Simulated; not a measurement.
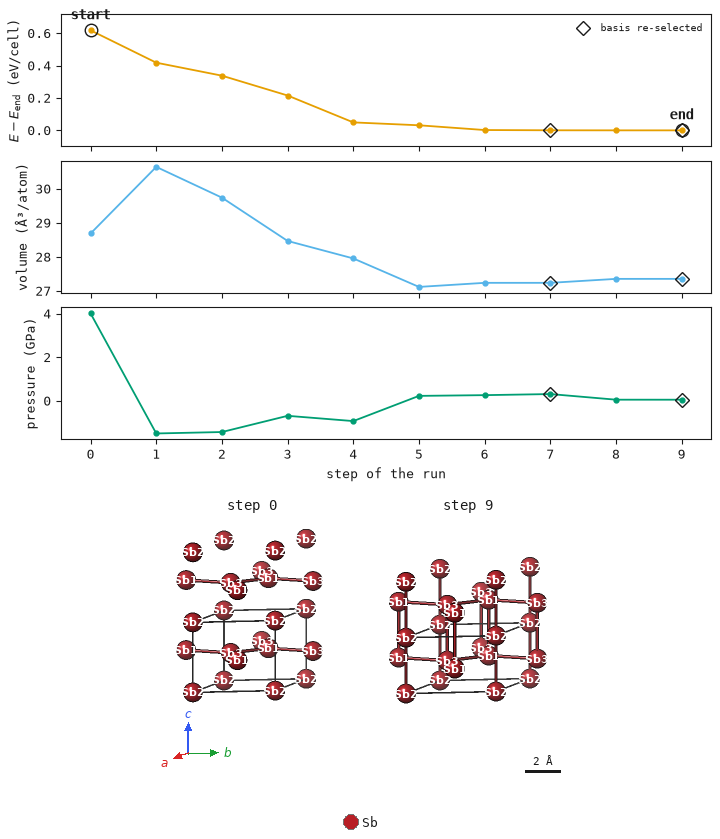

First and last geometry of a relaxation of crystalline Sb (built on the Hg_191 type) (coarse preliminary run), with the history of the run. The picture is a ball-and-stick view of the cell of the calculation, repeated 1 × 1 × 2 with one cell outlined, seen slightly off an axis.

Case: Hg type (P6/mmm, No. 191).

These are results of DFT PBE, scalar-relativistic, plane waves, PAW, not measurements.

Input file:
```yaml
crystal:
  lattice:
    - [4.8851362421, 0.0, 0.0]
    - [-2.4425681211, 4.2306520866, 0.0]
    - [0.0, 0.0, 4.1642001855]
  atoms:
    - { symbol: Sb, position: [0.3333333333, 0.6666666667, 0.5] }
    - { symbol: Sb, position: [0.0, 0.0, 0.0] }
    - { symbol: Sb, position: [0.6666666667, 0.3333333333, 0.5] }
basis:
  ecutwfc: 420
kpoints:
  mp_grid: { grid: [6, 6, 4] }
hamiltonian:
  xc: pbe
scf:
  occupations: { method: gaussian, width: 0.1 }
  lower_state_search: "off"
output:
  forces: true
  stress: true
  eigenvalues: true
relax:
  adjacent_minimum: "off"
  f_tol: 0.04
  max_steps: 70
  cell: { stress_tol: 0.4 }
```

> Did the run converge, and what did it change?

It converged. No atom moves by more than 0.005 Å relative to the cell. The volume changes by −4.6 %, with a = b 4.885 → 5.341 Å (+9.3 %), c 4.164 → 3.321 Å (−20.2 %). Near-neighbour distances that change, for instance: Sb1–Sb1 4.164 → 3.321 Å, Sb1–Sb3 2.820 → 3.084 Å. The space group stays P6/mmm (No. 191). Over 7 accepted moves (9 points after the start) the energy falls by 0.618 eV per cell of the calculation. All forces vanish by symmetry, so only the cell relaxes. Pressure: 4.01 GPa at the start and 0.05 GPa at the end. At 2 points the geometry stayed and the basis and grid were re-selected for the new cell (energy shift of 1.6 meV per cell of the calculation at most each time).

Limits of the set-up: the k-point mesh is coarse for a cell with partly filled bands.

Time and hardware: the PBE cell relaxation behind this (3 atoms in its input) took 22 s on one thread (processor not recorded). The program was a development build.
